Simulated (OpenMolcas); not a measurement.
# CH (SMILES [CH]) at 3 levels

Aim: a comparison of 3 runs (UB3LYP/6-31G*, UPBE0/6-31G*, ROMP2/6-31G*) of CH. 

The results are computed with OpenMolcas 26.06.

## (1) The molecule

The species is CH (2 atoms), meant as a doublet with charge 0. As SMILES, `[CH]`. The C1–H2 distance was set to 1.950 Å, away from the relaxed value.

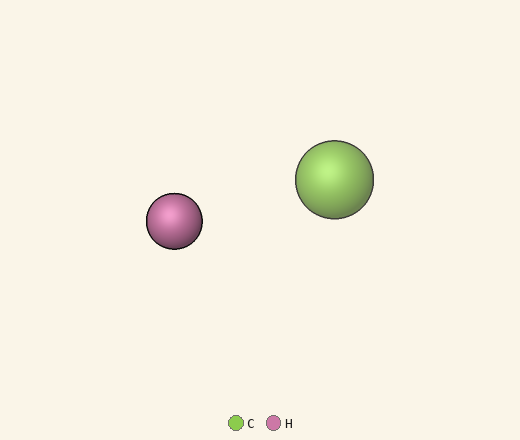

The structure, seen from a chosen angle (carbon green, hydrogen pink).

## (2) A single-point energy at UB3LYP/6-31G(d) (spherical functions) (run 1)

Contents of run.input:

```
* CH Kohn-Sham DFT
>>> EXPORT MOLCAS_PRINT=2
&gateway
baslib
$CurrDir
coord
2
angstrom
C        0.000000       0.000000      -0.835760
H        0.000000       0.000000       1.114340
basis
6-31Gs
group
NoSym
&seward
gridinput
Grid=UltraFine
End of Grid
&scf
uhf
spin
2
ksdft
B3LYP
thresholds
1e-10 1e-07 1e-07 1e-05
prorbitals
1 1
```

The basis set 6-31G* is read from a file made from the Basis Set Exchange's data (not shown).

Started as:

```
export MOLCAS_MEM=1860
pymolcas run.input > run.log
```

Log:

```text
--- Start Module: gateway ---
[...]
--- Stop Module: gateway /rc=_RC_ALL_IS_WELL_ ---
--- Start Module: seward ---
[...]
      Basis functions           16
--- Stop Module: seward /rc=_RC_ALL_IS_WELL_ ---
--- Start Module: scf ---
[...]
       Convergence after  17 Iterations
[...]
::    Total KS-DFT energy                             -38.3853783493
[...]
      Total spin, S                                     0.5941777578
[...]
      Total electronic charge=    7.000000
      Total            charge=   -0.000000
[...]
      Dipole Moment (debye):
      Origin of the operator (angstrom)=    0.0000    0.0000   -0.6847
                   X=  8.3156E-16               Y= -6.2221E-17               Z= -2.7143E-01           Total=  2.7143E-01
      Quadrupole Moment (debye*angstrom):
[...]
--- Stop Module: scf /rc=_RC_ALL_IS_WELL_ ---
[...]
```

Wall time 4.5 s (1 thread of Arm Neoverse V2, shared host); peak memory 0.37 GiB.

## (3) A single-point energy at UPBE0/6-31G(d) (spherical functions) (run 2)

Contents of run.inp:

```
>>> EXPORT MOLCAS_PRINT=2

&GATEWAY
 BasLib
 $CurrDir
 Coord
 2
 angstrom
 C        0.000000       0.000000      -0.835760
 H        0.000000       0.000000       1.114340
 Basis
 6-31Gs
 Group
 NoSym

&SEWARD
 GridInput
 Grid=UltraFine
 End of Grid

&SCF
 UHF
 Spin
 2
 KSDFT
 PBE0
 Thresholds
 1e-10 1e-07 1e-07 1e-05
 PrOrbitals
 1 1
```

The basis set 6-31G* is read from a file made from the Basis Set Exchange's data (not shown).

Started as:

```
export MOLCAS_MEM=1860
pymolcas run.inp > run.log
```

Log:

```text
--- Start Module: gateway ---
[...]
--- Stop Module: gateway /rc=_RC_ALL_IS_WELL_ ---
--- Start Module: seward ---
[...]
      Basis functions           16
--- Stop Module: seward /rc=_RC_ALL_IS_WELL_ ---
--- Start Module: scf ---
[...]
       Convergence after  17 Iterations
[...]
::    Total KS-DFT energy                             -38.3255517646
[...]
      Total spin, S                                     0.6264063847
[...]
      Total electronic charge=    7.000000
      Total            charge=   -0.000000
[...]
      Dipole Moment (debye):
      Origin of the operator (angstrom)=    0.0000    0.0000   -0.6847
                   X= -3.9570E-16               Y=  2.1807E-16               Z= -2.0848E-01           Total=  2.0848E-01
      Quadrupole Moment (debye*angstrom):
[...]
--- Stop Module: scf /rc=_RC_ALL_IS_WELL_ ---
[...]
```

Wall time 3.9 s (1 thread of Arm Neoverse V2, shared host); peak memory 0.37 GiB.

## (4) A single-point energy at ROMP2/6-31G(d) (spherical functions) (run 3)

Contents of run.inp:

```
* CH ROMP2
>>> EXPORT MOLCAS_PRINT=2

&GATEWAY
  BasLib=$CurrDir
  Coord
  2
  angstrom
  C        0.000000       0.000000      -0.835760
  H        0.000000       0.000000       1.114340
  Basis=6-31Gs
  Group=NoSym

&SEWARD

&SCF
  UHF
  Spin=2
  Thresholds=1e-10 1e-07 1e-07 1e-05
  PrOrbitals=1 1

&RASSCF
  FileOrb=$Project.UnaOrb
  Spin=2
  Nactel=1 0 0
  Inactive=3
  Ras2=1
  OutOrbitals=Canonical
  OrbListing=Nothing

&CASPT2
  IPEA=0.0
  Frozen=1
```

The basis set 6-31G* is read from a file made from the Basis Set Exchange's data (not shown).

Started as:

```
export MOLCAS_MEM=1860
pymolcas run.inp > run.log
```

Log:

```text
--- Start Module: gateway ---
[...]
--- Stop Module: gateway /rc=_RC_ALL_IS_WELL_ ---
[...]
      Basis functions           16
[...]
       Convergence after  40 Iterations
[...]
::    Total SCF energy                                -38.1669429365
[...]
      Total spin, S                                     0.7927190630
[...]
--- Start Module: rasscf ---
[...]
      Number of active orbitals                  1
[...]
      Spin quantum number                      0.5
[...]
      Active orbitals                            1
[...]
      Number of CSFs                             1
[...]
      Number of root(s) required                 1
[...]
      Convergence after 10 iterations
[...]
      printout of CI-coefficients larger than  0.05 for root  1
      energy=     -38.142560
      conf/sym  1     Coeff  Weight
             1  u   1.00000 1.00000
      Natural orbitals and occupation numbers for root  1
      sym 1:   1.000000
      ************************************************************************************************************************
      *                                                    Final results                                                     *
[...]
::    RASSCF root number  1 Total energy:    -38.14256019
[...]
      Total electronic charge=    7.000000
      Total            charge=   -0.000000
[...]
      Dipole Moment (debye):
      Origin of the operator (angstrom)=    0.0000    0.0000   -0.6847
                   X=  4.5259E-16               Y= -1.5338E-15               Z= -5.7288E-01           Total=  5.7288E-01
      Quadrupole Moment (debye*angstrom):
[...]
--- Stop Module: rasscf /rc=_RC_ALL_IS_WELL_ ---
--- Start Module: caspt2 ---
[...]
 ###    WARNING: User changed nr of frozen orbitals.                         ###
 ###############################################################################
[...]
      E2 (Variational):          -0.0940505602
      Total energy:             -38.2366107539
[...]
      Reference weight:           0.94619
[...]
::    CASPT2 Root  1     Total energy:    -38.23661075
[...]
--- Stop Module: caspt2 /rc=_RC_ALL_IS_WELL_ ---
[...]
```

Wall time 2.6 s (1 thread of Arm Neoverse V2, shared host); peak memory 0.37 GiB.

## (5) All runs side by side

| run | level | integration grid | frozen core orbitals | energy (Eh) | dipole moment (D) | HOMO energy (eV) | LUMO energy (eV) | wall time |
| --- | --- | --- | --- | --- | --- | --- | --- | --- |
| 1 | UB3LYP/6-31G* (spherical functions) | UltraFine | – | -38.385378 | 0.27 | -7.38 | -4.20 | 4.5 s |
| 2 | UPBE0/6-31G* (spherical functions) | UltraFine | – | -38.325552 | 0.21 | -7.70 | -3.96 | 3.9 s |
| 3 | ROMP2/6-31G* (spherical functions) | – | 1 | -38.236611 | – | – | – | 2.6 s |

## (6) Summary of results

| quantity | value |
| --- | --- |
| run 3: total energy | -38.23661 Eh |

In words: Totals of different functionals can't be ranked against each other. Spin contamination of the reference: run 2 ⟨S²⟩ = 1.02, run 1 ⟨S²⟩ = 0.95. All runs together took 11 s, the longest 4.5 s.
